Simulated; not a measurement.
Molecular dynamics, with input and output: C2H8FNSi (part 5 of 5)

Continued. System: C2H8FNSi. Method: UKS PBE0-D4/STO-3G. It belongs to a series of runs on one base structure; here: dynamics from the start.

Geometry of the input (Å):
```
N  0.8413  0.8029  2.0066
C  0.3880  -0.1983  0.9632
F  1.4847  -1.0011  0.6357
C  -0.2153  0.4428  -0.3364
Si -0.6073  -0.8255  -1.6641
H  -0.0447  1.2971  2.2999
H  1.3518  1.5543  1.4657
H  -0.4019  -0.8177  1.4597
H  0.4977  1.1829  -0.7242
H  -1.1263  0.9873  -0.0565
H  -1.3004  -0.1813  -2.7543
H  -1.4537  -1.8568  -1.1138
H  0.6065  -1.4215  -2.1663
```

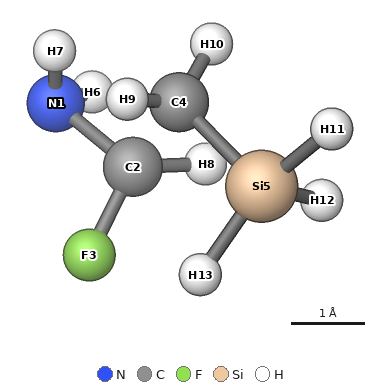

The geometry at step 184 of the log (ball-and-stick view, seen at a tilt; atoms are numbered from 1 in the order of the input).

Trajectory as extended XYZ, continued:
```
13
Properties=species:S:1:pos:R:3:forces:R:3 step=159 time_fs=79.5 energy=-14099.53841 temperature=2327.7
N     1.2580    0.5087    1.7531    0.3194   2.1694   7.4607
C     0.5883   -0.2049    0.7585   -0.6277   1.7545  -5.6229
F     1.5843   -1.0010    0.1088   -1.4885   0.4764   0.0756
C    -0.3124    0.8050   -0.2632    4.3660   3.7825   1.4229
Si   -0.8558   -0.1011   -1.6505   -0.4613  -2.1818  -3.8128
H     0.8921    0.1672    2.8301    1.3433   1.3087  -4.1617
H     1.0282    1.5645    1.7322    0.1260  -1.4130  -0.1140
H    -0.2747   -0.7101    1.0278   -2.1058  -3.2720   1.9204
H     0.4699    1.6819   -0.6639   -3.1723  -2.0231   2.0615
H    -1.3177    1.0662    0.2068    2.1971   0.8232   0.3826
H    -2.2117    0.3089   -2.2558    2.5811   0.5966  -0.6241
H    -1.5507   -1.0486   -1.0183   -1.3560  -3.2618   1.9838
H     0.3925   -0.8828   -2.0547   -1.7212   1.2406  -0.9719
13
Properties=species:S:1:pos:R:3:forces:R:3 step=162 time_fs=81.0 energy=-14099.32896 temperature=2388.0
N     1.2592    0.4952    1.7682    0.3556   2.9414   6.1516
C     0.6073   -0.2302    0.7622   -0.4991   2.8344  -5.7571
F     1.5952   -0.9881    0.0796   -1.3273   0.2080   0.1753
C    -0.3281    0.8013   -0.2874    4.8456   3.7937   2.2026
Si   -0.8584   -0.0989   -1.6814   -0.8655  -2.5788  -2.9497
H     0.9207    0.1435    2.8228    0.9914   1.4461  -3.6893
H     1.0469    1.5811    1.7050    0.2800  -2.5328   0.2690
H    -0.2622   -0.7050    1.0360   -2.4506  -3.6354   1.9094
H     0.4785    1.6792   -0.6810   -3.3477  -2.1191   2.0963
H    -1.3127    1.0766    0.2303    2.2738   0.6791   0.0004
H    -2.2310    0.3561   -2.2349    2.6629   0.3205  -0.7320
H    -1.5378   -1.0635   -1.0149   -1.0668  -2.6926   1.4578
H     0.4161   -0.8864   -2.0339   -1.8523   1.3356  -1.1344
13
Properties=species:S:1:pos:R:3:forces:R:3 step=166 time_fs=83.0 energy=-14099.32682 temperature=1970.6
N     1.2607    0.4896    1.7980    0.2989   2.9023   3.0816
C     0.6356   -0.2554    0.7489   -1.2972   3.8595  -4.3871
F     1.6128   -0.9718    0.0460   -1.0275  -0.0814   0.1464
C    -0.3508    0.8088   -0.3115    5.2617   3.1549   2.6944
Si   -0.8722   -0.0854   -1.7160   -1.2440  -2.9966  -1.7363
H     0.9412    0.1084    2.7974    0.4622   1.5529  -2.4948
H     1.0604    1.5939    1.6725    0.3364  -3.2951   0.9005
H    -0.2545   -0.7073    1.0516   -1.7096  -3.4171   1.4585
H     0.4600    1.6505   -0.7045   -3.1232  -1.6370   2.0777
H    -1.2989    1.0995    0.2614    2.1683   0.5503  -0.3371
H    -2.2554    0.4121   -2.2003    2.5854   0.0821  -0.9476
H    -1.5254   -1.0699   -1.0034   -0.7972  -2.0924   0.8500
H     0.4219   -0.8778   -2.0216   -1.9142   1.4176  -1.3063
13
Properties=species:S:1:pos:R:3:forces:R:3 step=169 time_fs=84.5 energy=-14099.40195 temperature=2366.0
N     1.2740    0.4785    1.8217    0.2487   3.0568   0.5062
C     0.6533   -0.2662    0.7316   -1.6169   4.2431  -3.3134
F     1.6339   -0.9649    0.0270   -1.0298  -0.1325   0.1511
C    -0.3527    0.8335   -0.3235    4.7903   1.6432   2.7250
Si   -0.8819   -0.0760   -1.7382   -1.6592  -2.9317  -0.5069
H     0.9491    0.0766    2.7727    0.0078   1.4283  -1.2980
H     1.0616    1.5929    1.6528    0.4255  -3.7398   1.4215
H    -0.2500   -0.7147    1.0549   -1.0291  -3.0972   1.0306
H     0.4335    1.6344   -0.7206   -2.5289  -0.8663   1.9931
H    -1.2736    1.0958    0.3062    2.0918   0.6684  -0.6972
H    -2.2783    0.4478   -2.1859    2.6644  -0.1247  -1.0060
H    -1.5192   -1.0765   -0.9920   -0.5800  -1.5548   0.4319
H     0.4090   -0.8731   -2.0183   -1.7846   1.4071  -1.4378
13
Properties=species:S:1:pos:R:3:forces:R:3 step=173 time_fs=86.5 energy=-14099.42136 temperature=3390.9
N     1.3100    0.4559    1.8632    0.5761   4.1012  -4.8586
C     0.6678   -0.2702    0.6957   -1.6405   4.2093  -1.5525
F     1.6588   -0.9579    0.0054   -1.0786  -0.1216   0.0790
C    -0.3471    0.8688   -0.3518    3.3473  -0.7288   3.6477
Si   -0.9010   -0.0684   -1.7591   -2.1436  -2.9301   0.6574
H     0.9683    0.0448    2.7215   -1.3900   0.3095   1.8584
H     1.0528    1.5721    1.6276    0.6596  -4.0724   2.2255
H    -0.2404   -0.7483    1.0538   -0.0582  -2.3593   0.3914
H     0.3770    1.6200   -0.7455   -0.9652   0.6954   1.4482
H    -1.2188    1.0946    0.3622    1.9342   0.7990  -1.2600
H    -2.2968    0.4961   -2.1838    2.6976  -0.3906  -1.0138
H    -1.5222   -1.0868   -0.9711   -0.3566  -0.8667  -0.0565
H     0.3773   -0.8716   -2.0229   -1.5822   1.3551  -1.5662
13
Properties=species:S:1:pos:R:3:forces:R:3 step=177 time_fs=88.5 energy=-14098.92044 temperature=3066.1
N     1.3449    0.4546    1.9016    1.2088   4.6252  -9.0865
C     0.6794   -0.2639    0.6709   -1.4030   3.3703  -0.7071
F     1.6900   -0.9397   -0.0155   -1.3866   0.0844   0.2428
C    -0.3419    0.9004   -0.3889    0.4726  -3.6487   5.9480
Si   -0.9364   -0.0558   -1.7786   -2.3018  -3.3487   1.7141
H     0.9769    0.0146    2.6799   -2.8525  -0.8082   4.4537
H     1.0472    1.5410    1.5940    0.6847  -3.7071   2.9681
H    -0.2334   -0.8025    1.0477    1.0144  -1.3136  -0.2064
H     0.3159    1.6008   -0.7791    1.4032   3.1484   0.3663
H    -1.1714    1.0849    0.4322    2.2256   0.9133  -2.3796
H    -2.3071    0.5230   -2.2026    2.4280  -0.4325  -1.0423
H    -1.5488   -1.0930   -0.9431   -0.0779  -0.1345  -0.6056
H     0.3279   -0.8621   -2.0382   -1.4155   1.2517  -1.6655
13
Properties=species:S:1:pos:R:3:forces:R:3 step=180 time_fs=90.0 energy=-14098.61712 temperature=3232.2
N     1.3636    0.4575    1.9094    1.0023   3.4219  -8.8450
C     0.6909   -0.2594    0.6566   -1.6058   2.5883  -0.4190
F     1.7086   -0.9242   -0.0239   -1.3296   0.0574   0.1426
C    -0.3430    0.9170   -0.4119   -1.6502  -6.1778   7.7381
Si   -0.9658   -0.0492   -1.7911   -1.8653  -3.5266   2.4239
H     0.9667   -0.0058    2.6730   -2.7622  -0.4003   3.8287
H     1.0460    1.4986    1.5619    0.5101  -2.7898   3.2359
H    -0.2220   -0.8475    1.0411    1.5992  -0.5851  -0.5444
H     0.2761    1.5757   -0.8059    3.5050   5.3698  -0.8002
H    -1.1203    1.0770    0.4818    2.0873   1.0645  -3.0043
H    -2.2967    0.5393   -2.2075    1.8966  -0.2841  -1.2230
H    -1.5752   -1.0887   -0.9329    0.0269   0.0879  -0.8363
H     0.3033   -0.8415   -2.0521   -1.4144   1.1739  -1.6971
13
Properties=species:S:1:pos:R:3:forces:R:3 step=184 time_fs=92.0 energy=-14098.61774 temperature=2972.7
N     1.3880    0.4703    1.8976    0.1134  -0.1894  -5.8198
C     0.7036   -0.2593    0.6374   -1.7561   2.2087   0.0309
F     1.7311   -0.8955   -0.0318   -1.0532  -0.1967  -0.2381
C    -0.3575    0.9393   -0.4087   -2.8470  -8.8125   8.2616
Si   -0.9975   -0.0498   -1.7994   -0.9369  -3.1884   3.4336
H     0.9306   -0.0169    2.6806   -1.4652   1.1537   1.3007
H     1.0513    1.4301    1.5277   -0.1073  -0.5333   2.9143
H    -0.1878   -0.8974    1.0464    1.8290  -0.0344  -0.8561
H     0.2346    1.5441   -0.8449    5.2784   7.1067  -2.0363
H    -1.0399    1.0683    0.5327    1.2489   1.4178  -2.9077
H    -2.2603    0.5632   -2.2297    1.0648  -0.0399  -1.4414
H    -1.5882   -1.0944   -0.9363   -0.0560   0.0888  -0.9446
H     0.2873   -0.7888   -2.0715   -1.3129   1.0189  -1.6971
13
Properties=species:S:1:pos:R:3:forces:R:3 step=187 time_fs=93.5 energy=-14098.76463 temperature=3037.6
N     1.4037    0.4740    1.8917   -0.0680  -2.7318  -4.2377
C     0.7028   -0.2574    0.6181   -1.3694   1.8226   0.6542
F     1.7544   -0.8673   -0.0359   -1.0848  -0.2848  -0.4803
C    -0.3620    0.9438   -0.3896   -1.6605  -8.6081   6.9351
Si   -1.0156   -0.0486   -1.7965   -0.0325  -3.2063   3.8995
H     0.9061   -0.0146    2.6845   -0.8157   1.7982   0.2561
H     1.0790    1.3830    1.5120   -0.7703   1.5297   2.3634
H    -0.1524   -0.9379    1.0667    1.8329   0.3376  -1.2013
H     0.2258    1.5344   -0.8763    4.6847   6.3819  -1.6985
H    -0.9762    1.0626    0.5629    0.4418   1.6847  -2.3549
H    -2.2337    0.5707   -2.2478    0.4722   0.2143  -1.5603
H    -1.5865   -1.1003   -0.9356   -0.1578   0.0244  -0.9920
H     0.2918   -0.7503   -2.0889   -1.4724   1.0377  -1.5832
13
Properties=species:S:1:pos:R:3:forces:R:3 step=191 time_fs=95.5 energy=-14099.13995 temperature=2178.5
N     1.4292    0.4591    1.8773   -0.5805  -3.9118  -2.9556
C     0.6939   -0.2585    0.5906   -1.4127   1.1902   1.8301
F     1.7676   -0.8255   -0.0417   -0.7154  -0.6509  -1.1012
C    -0.3622    0.9292   -0.3593    1.2614  -6.4686   3.5781
Si   -1.0331   -0.0533   -1.7937    1.0922  -3.2424   4.5297
H     0.8886   -0.0013    2.6903   -0.2630   2.1165  -0.5702
H     1.1124    1.3480    1.4940   -1.0165   2.6785   1.9830
H    -0.1192   -1.0058    1.0925    1.9939   1.0676  -1.7518
H     0.2301    1.5504   -0.9137    2.4117   3.8740   0.1818
H    -0.9061    1.0662    0.5919   -0.5542   1.8620  -1.3944
H    -2.1960    0.5722   -2.2661   -0.3621   0.6460  -1.7865
H    -1.5870   -1.1047   -0.9276   -0.2307  -0.1060  -1.1057
H     0.3014   -0.6930   -2.1136   -1.6243   0.9449  -1.4372
13
Properties=species:S:1:pos:R:3:forces:R:3 step=195 time_fs=97.5 energy=-14099.53094 temperature=2083.7
N     1.4605    0.4313    1.8594   -1.5393  -2.1690  -2.9406
C     0.6816   -0.2580    0.5634   -1.4006   0.5623   2.9797
F     1.7641   -0.7992   -0.0499   -0.2137  -0.9344  -1.7653
C    -0.3634    0.9139   -0.3355    3.6120  -4.1702   0.6843
Si   -1.0335   -0.0616   -1.7772    1.1847  -3.0848   4.4792
H     0.8858    0.0324    2.6923   -0.0884   1.8910  -0.8396
H     1.1387    1.3538    1.4780   -0.3469   1.4192   2.3163
H    -0.0854   -1.0703    1.1066    1.9189   1.7587  -2.1613
H     0.2330    1.5984   -0.9472    0.4986   1.4788   2.0420
H    -0.8705    1.0702    0.6064   -1.2248   1.9488  -0.5646
H    -2.1626    0.5626   -2.2960   -0.6411   0.7960  -1.7868
H    -1.5853   -1.1062   -0.9079   -0.2520  -0.2447  -1.1720
H     0.2993   -0.6475   -2.1434   -1.5075   0.7480  -1.2713
13
Properties=species:S:1:pos:R:3:forces:R:3 step=198 time_fs=99.0 energy=-14099.73231 temperature=2360.4
N     1.4826    0.4038    1.8406   -2.3310  -0.4611  -2.7615
C     0.6681   -0.2537    0.5545   -0.9886  -0.0320   3.3651
F     1.7590   -0.7888   -0.0501   -0.1366  -0.9719  -2.1276
C    -0.3695    0.8982   -0.3139    5.1429  -2.4252  -1.2851
Si   -1.0296   -0.0671   -1.7497    1.0269  -2.7763   3.6395
H     0.8884    0.0527    2.6880    0.0723   1.6821  -0.9364
H     1.1625    1.3698    1.4770    0.2446   0.1732   2.5154
H    -0.0599   -1.1059    1.1164    1.6969   2.1248  -2.3195
H     0.2267    1.6436   -0.9734   -0.5193  -0.1312   3.2023
H    -0.8575    1.0814    0.6091   -1.7825   2.0210   0.3037
H    -2.1404    0.5497   -2.3241   -0.5217   0.7535  -1.6116
H    -1.5860   -1.1006   -0.9036   -0.4023  -0.6368  -0.9323
H     0.2976   -0.6263   -2.1630   -1.5015   0.6798  -1.0519
13
Properties=species:S:1:pos:R:3:forces:R:3 step=202 time_fs=101.0 energy=-14099.81462 temperature=2802.5
N     1.5179    0.3667    1.8187   -3.3855   1.5101  -2.3341
C     0.6368   -0.2460    0.5508    0.5102  -0.8102   3.3962
F     1.7485   -0.7792   -0.0615   -0.7243  -0.7238  -2.1235
C    -0.3691    0.8768   -0.2823    5.8834  -0.5348  -2.7346
Si   -1.0209   -0.0720   -1.7029    0.9748  -2.2712   1.9979
H     0.9011    0.0822    2.6842    0.3178   1.3336  -1.0055
H     1.2004    1.3946    1.4922    0.8970  -1.3080   2.4613
H    -0.0396   -1.1380    1.1249    1.3684   2.4645  -2.3911
H     0.2059    1.7004   -1.0044   -0.9841  -1.6233   4.0762
H    -0.8530    1.1327    0.6050   -2.2234   1.9912   1.0782
H    -2.0992    0.5407   -2.3645   -0.2491   0.6190  -1.2488
H    -1.5810   -1.0959   -0.9047   -0.7339  -1.2949  -0.4558
H     0.3083   -0.6006   -2.1713   -1.6513   0.6479  -0.7165
13
Properties=species:S:1:pos:R:3:forces:R:3 step=205 time_fs=102.5 energy=-14099.89131 temperature=2887.8
N     1.5475    0.3533    1.7990   -4.3802   1.7252  -1.3407
C     0.6015   -0.2393    0.5499    2.7359  -1.1209   3.1386
F     1.7474   -0.7738   -0.0690   -1.5929  -0.4228  -1.8621
C    -0.3524    0.8708   -0.2613    4.5575   0.7203  -1.9837
Si   -1.0112   -0.0782   -1.6680    0.7650  -1.3014   0.5660
H     0.9070    0.0959    2.6891    0.9209   1.3717  -1.5379
H     1.2412    1.4048    1.5016    1.0060  -1.6279   2.2107
H    -0.0197   -1.1439    1.1284    0.9133   2.4851  -2.3254
H     0.1825    1.7397   -1.0104   -0.7740  -2.2446   4.2583
H    -0.8613    1.1847    0.6205   -1.6502   1.4611   0.1318
H    -2.0664    0.5378   -2.4049    0.1711   0.3568  -0.7635
H    -1.5729   -1.0913   -0.9102   -1.0837  -1.9313   0.0542
H     0.3113   -0.5799   -2.1709   -1.5887   0.5287  -0.5465
13
Properties=species:S:1:pos:R:3:forces:R:3 step=209 time_fs=104.5 energy=-14099.58298 temperature=2840.6
N     1.5845    0.3460    1.7693   -5.5539   1.1330   0.1381
C     0.5503   -0.2325    0.5529    6.1587  -1.3372   2.7531
F     1.7510   -0.7823   -0.0712   -2.7600  -0.0826  -1.4532
C    -0.3055    0.8627   -0.2399    1.3702   2.9631  -0.4924
Si   -1.0054   -0.0807   -1.6234    0.6632  -0.1500  -1.2063
H     0.9159    0.0947    2.7036    1.8125   1.6203  -2.4174
H     1.2960    1.4046    1.5039    0.8804  -1.4329   1.8978
H    -0.0035   -1.1301    1.1329    0.2235   2.1899  -2.0819
H     0.1590    1.7814   -1.0251   -0.2176  -2.8676   4.3839
H    -0.8787    1.2716    0.6409   -0.2187   0.2226  -1.7111
H    -2.0334    0.5270   -2.4605    0.6581   0.0564  -0.0359
H    -1.5598   -1.0891   -0.9099   -1.5065  -2.6434   0.6435
H     0.3101   -0.5476   -2.1615   -1.5099   0.3285  -0.4182
```

Key numbers:

| quantity | value |
| --- | --- |
| outcome | finished |
| mean temperature over the second half | 2668 K |
| trajectory | 209 steps, 104.5 fs |
| ensemble | nvt_langevin |
| temperature in the input | 3000.0 K |
| time step | 0.5 fs |
| potential energy (last step) | −14099.5830 eV |
| mean-field energy (last step) | −14099.3766 eV |
| largest force (length of the vector) (last step) | 6.877 eV/Å |
| hardware | 1 thread of Arm Neoverse V1, 24 GiB of memory available, shared host |
| wall time | 13 min |
| peak memory | 0.14 GiB |

Notes:

So short a trajectory is not equilibrated. The logged temperature at the start can lie below the typed one, since it is counted over all degrees of freedom.
